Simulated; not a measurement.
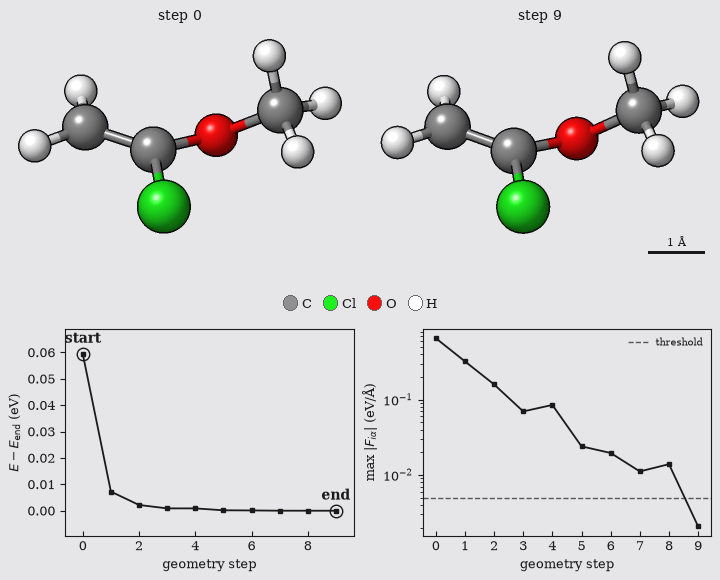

First and last geometry of a relaxation of C₃H₅ClO, with the history of the run. The picture is a ball-and-stick view, seen from a free direction.

The start comes from PBE-D4/def2-SVP.

Theory: RKS PBE0-D4/def2-TZVP. (force threshold 0.005 eV/Å; at most 150 steps)

**Read the history and describe the run.**

It converged. The atom that moves furthest after the best rigid fit is an H atom (0.089 Å). Largest moves by element: H 0.089 Å, O 0.061 Å, C 0.044 Å, Cl 0.024 Å. Some distances before and after: C–Cl 1.775 → 1.746 Å, C–C 1.345 → 1.324 Å, C–H 1.106 → 1.088 Å, C–O 1.344 → 1.336 Å. After 9 geometry steps the energy has fallen by 0.059 eV. The largest force component goes from 0.66 to 0.0021 eV/Å.

Run time: the PBE0-D4/def2-TZVP relaxation behind this (10 atoms in its input) needed 26 s of wall time on 4 threads of Arm Neoverse V2. The host was shared, so the time is rough. The program was a development build.
